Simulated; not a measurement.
# Ta3W2: a closer look at a trial structure

This session takes a relaxed cell of Ta3W2 and sets out to see whether it has a gap, which orbitals make up the states near it and how charge is shared, tighten the relaxation, test it by its phonons and get its elastic tensor.

Program: an electronic-structure code. Level of theory: DFT PBE, scalar-relativistic, plane waves, PAW. These are calculated values, not measurements.

## 1. The starting structure

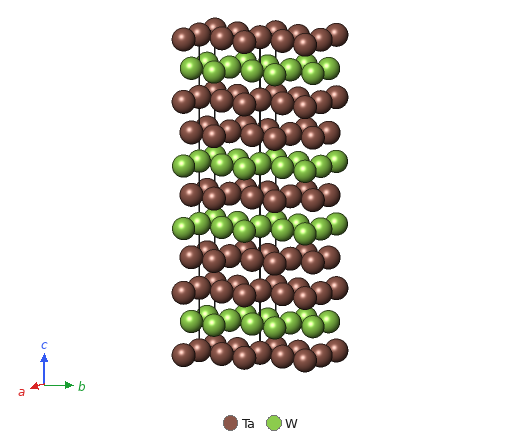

Start, viewed slightly off an axis; tantalum brown, tungsten green. 2×2×1 cells are drawn. Atoms on the faces are drawn again on the opposite ones. The cell drawn here is the conventional one.

Structure file:

```cif
data_structure
_symmetry_space_group_name_H-M 'Fmmm'
_symmetry_Int_Tables_number 69
_cell_length_a 3.2491
_cell_length_b 4.6534
_cell_length_c 22.8468
_cell_angle_alpha 90.000
_cell_angle_beta 90.000
_cell_angle_gamma 90.000
_cell_volume 345.43
loop_
_atom_site_label
_atom_site_type_symbol
_atom_site_symmetry_multiplicity
_atom_site_Wyckoff_symbol
_atom_site_fract_x
_atom_site_fract_y
_atom_site_fract_z
_atom_site_occupancy
Ta1 Ta 8 i 0.50000 0.00000 0.30236 1
Ta2 Ta 4 a 0.00000 0.00000 0.00000 1
W1 W 8 i 0.50000 0.00000 0.09902 1
```

It is the end of an earlier relaxation with the same method, from a generated guess; it is a trial structure. At a tolerance of 0.05 Å it has space group Fmmm (No. 69); it has 17.27 Å³/atom, an uncorrected energy of -0.04 eV/atom over the elements.

## 2. Bands, states and charges

File input.yaml:

```yaml
crystal:
  lattice:
    - [0.0, 2.3267022423, 11.4234113396]
    - [1.6245573845, 0.0, 11.4234113396]
    - [1.6245573845, 2.3267022423, 0.0]
  atoms:
    - { symbol: Ta, position: [0.802357566, 0.802357566, 0.197642434] }
    - { symbol: Ta, position: [0.197642434, 0.197642434, 0.802357566] }
    - { symbol: Ta, position: [0.0, 0.0, 0.0] }
    - { symbol: W, position: [0.5990224868, 0.5990224868, 0.4009775132] }
    - { symbol: W, position: [0.4009775132, 0.4009775132, 0.5990224868] }
basis:
  ecutwfc: 420
kpoints:
  mp_grid: { grid: [14, 14, 14] }
  band_path:
    path:
      - [[0.0, 0.0, 0.0], [0.5, 0.0, 0.5], [1.0, 0.5, 0.5], [0.5, 0.5, 0.0], [0.0, 0.0, 0.0], [0.0, 0.37693503, 0.37693503]]
      - [[1.0, 0.62306497, 0.62306497], [1.0, 0.5, 0.5]]
      - [[0.5, 0.0, 0.5], [0.5, 0.13317724, 0.63317724]]
      - [[0.5, 0.86682276, 0.36682276], [0.5, 0.5, 0.0]]
    npoints: 14
hamiltonian:
  xc: pbe
scf:
  occupations: { method: gaussian, width: 0.1 }
  n_extra_bands: 12
output:
  forces: true
  stress: true
  eigenvalues: true
  populations: true
  dos: { projected: true, de: 0.02, nscf_kmesh: { grid: [17, 17, 17] } }
  bader: true
  write_density: true
  write_potential: true
  elf: true
  volumetric_format: npy
```

Run with:

```
> dft run input.yaml --threads 4 --pin off --max-ram 8192MiB --backend cpu --events-out ev --progress --plain --runs-dir out
```

What it wrote, cut to the lines that bear on the results:

```text
Warning: RAYON_NUM_THREADS=4 ignored (pool sized by the plan → 4); use --threads N
[...]
scf.n_extra_bands = 12 over 34 filled bands (N_el = 67.0): the run solves 46 bands
[...]
Pseudopotentials: kind: paw
Pseudopotential: Ta, paw, valence charge 13, recommended cutoff 420 eV (normal), Ta.paw
Pseudopotential: W, paw, valence charge 14, recommended cutoff 420 eV (normal), W.paw
Functional definition: PBE
[...]
Crystal: 5 atoms, lattice volume = 86.358 Å³
Basis set: ecut = 420 eV, 1689 PW (Γ), FFT grids on a1−a2, a2, a3, exchange–correlation on 40×160×40 points (8 copies of the dense FFT grid, shifted against one another)
Bands: 46, of which v1, the nominal top of the filled ones, is band 34 counted from 1 (33 counted from 0)
[...]
  atom   5  W      0.00000000     0.00000000     0.00206480
[...]
--- Stress (GPa, compression-positive) ---
        0.015487       0.000000       0.000000
        0.000000      -0.037442       0.000000
        0.000000       0.000000      -0.026314
  P = ⅓ Tr σ = -0.0161 GPa (-0.161 kbar)
--- Band table (eV; the first three rows and the last of 428) ---
[...]
--- Löwdin populations: 5 sites ---
  site symbol       q [e]
     0     Ta     12.9268
     1     Ta     12.9268
     2     Ta     12.9244
     3      W     13.8575
     4      W     13.8575
  spilling = 0.007565 (of n_electrons = 67.000000)
--- Bader charges: 5 sites ---
  site symbol  charge [e]  shift [e]
     0     Ta      0.2097     0.0001
     1     Ta      0.2097     0.0001
     2     Ta      0.4229     0.0001
     3      W     -0.4212     0.0001
     4      W     -0.4212     0.0001
  estimated error of the sums over rays = 6.1e-4 e
```

Run time: 59 s. Hardware: 4 threads of Arm Neoverse V2, shared host; peak memory 1.9 GiB.

Site by site:

```
atom  Löwdin electrons  Bader charge (e)  Bader volume (Å³)
 Ta1             12.93             +0.21               16.9
 Ta2             12.93             +0.21               16.9
 Ta3             12.92             +0.42               15.8
  W4             13.86             -0.42               18.4
  W5             13.86             -0.42               18.4
```

The Löwdin counts miss 0.51 of the 67 electrons, which the atomic orbitals do not span, so they are no charges.

bands.tsv at the labelled points (eV, zero at the Fermi level; the bands nearest the Fermi level):

```
point  band 29  band 30  band 31  band 32  band 33  band 34  band 35  band 36
    Γ    -0.39    -0.30    -0.13    -0.03     0.16     0.50     0.56     0.71
    Y    -1.53    -1.52    -0.67     0.23     1.09     1.31     1.60     3.46
    T    -1.84    -1.46     0.13     0.26     1.61     1.81     2.06     2.28
    Z    -0.74    -0.12     0.06     0.14     0.21     0.22     0.29     0.65
    Γ    -0.39    -0.30    -0.13    -0.03     0.16     0.50     0.56     0.71
   Σ0    -1.95    -1.80    -0.99    -0.91    -0.73    -0.47     3.05     3.27
   U0    -1.95    -1.80    -0.99    -0.91    -0.73    -0.47     3.05     3.27
    T    -1.84    -1.46     0.13     0.26     1.61     1.81     2.06     2.28
    Y    -1.53    -1.52    -0.67     0.23     1.09     1.31     1.60     3.46
   C0    -1.74    -1.62    -1.59    -1.58    -0.25     1.08     1.09     2.93
   A0    -1.74    -1.62    -1.59    -1.58    -0.25     1.08     1.09     2.93
    Z    -0.74    -0.12     0.06     0.14     0.21     0.22     0.29     0.65
```

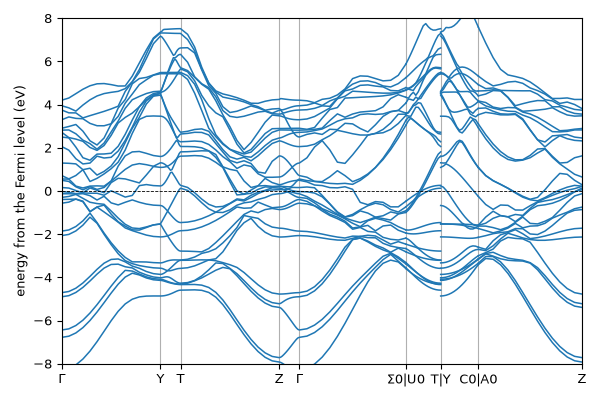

Bands along the path. Deeper bands lie below the window drawn.

Counts of states by energy window (eV from the Fermi level), total and by projection:

| from | to | total | Ta 6s | Ta 5d | W 6s | W 5d |
| --- | --- | --- | --- | --- | --- | --- |
| -8 | -7 | 0.28 | 0.14 | 0.00 | 0.11 | 0.00 |
| -7 | -6 | 0.53 | 0.24 | 0.02 | 0.21 | 0.01 |
| -6 | -5 | 0.97 | 0.39 | 0.12 | 0.31 | 0.09 |
| -5 | -4 | 3.03 | 0.61 | 0.96 | 0.43 | 0.94 |
| -4 | -3 | 4.73 | 0.47 | 2.01 | 0.23 | 1.91 |
| -3 | -2 | 3.69 | 0.09 | 1.67 | 0.04 | 1.80 |
| -2 | -1 | 7.11 | 0.10 | 3.56 | 0.11 | 3.12 |
| -1 | 0 | 6.69 | 0.33 | 3.72 | 0.18 | 2.06 |
| 0 | 1 | 2.43 | 0.12 | 1.28 | 0.06 | 0.68 |
| 1 | 2 | 2.83 | 0.05 | 1.36 | 0.03 | 1.26 |
| 2 | 3 | 4.72 | 0.06 | 2.11 | 0.03 | 2.39 |
| 3 | 4 | 5.23 | 0.07 | 2.96 | 0.07 | 2.01 |

The solved bands begin to run out at 4.1 eV, so nothing above is shown.

A further 40 or so states lie below the table's range.

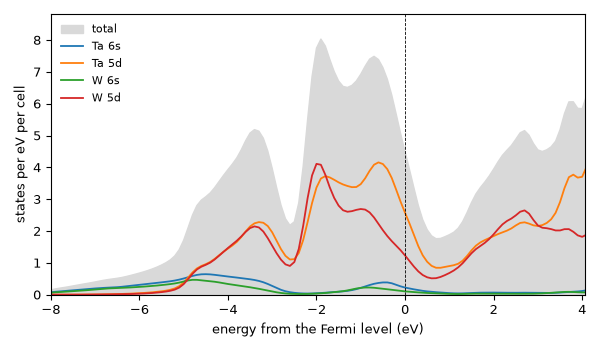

Total and projected density of states, smoothed over about 0.40 eV.

The maps below are laid out on this run's own conventional cell (a, b, c = 3.249, 4.653, 22.847 Å).

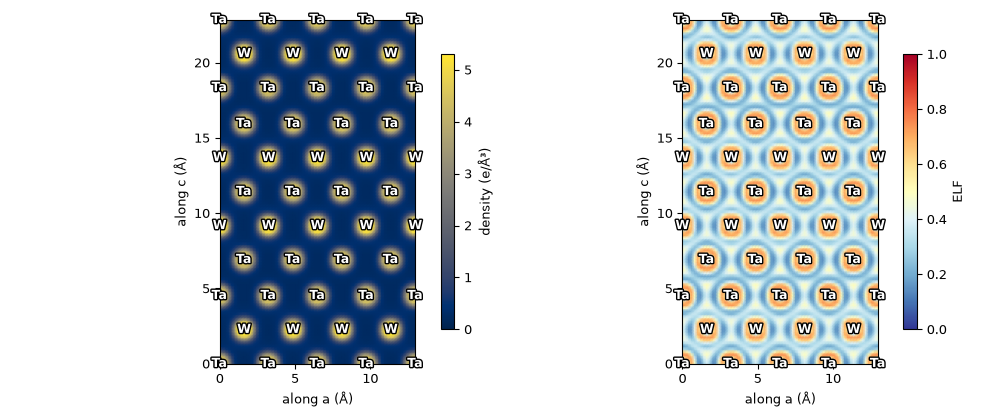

Density (left) and ELF (right) in a lattice plane of the grid's cell (edges 3.25 and 22.85 Å, at 0.000 of the third edge), which holds Ta and W. Only atoms in the plane are labelled. Both are smooth fields of the valence electrons: close to the nuclei they are not physical.

Maxima of ELF outside the ion cores: 0.56 between the atoms, 1.8 Å from Ta.

(Part 1 of 4 ends here.)
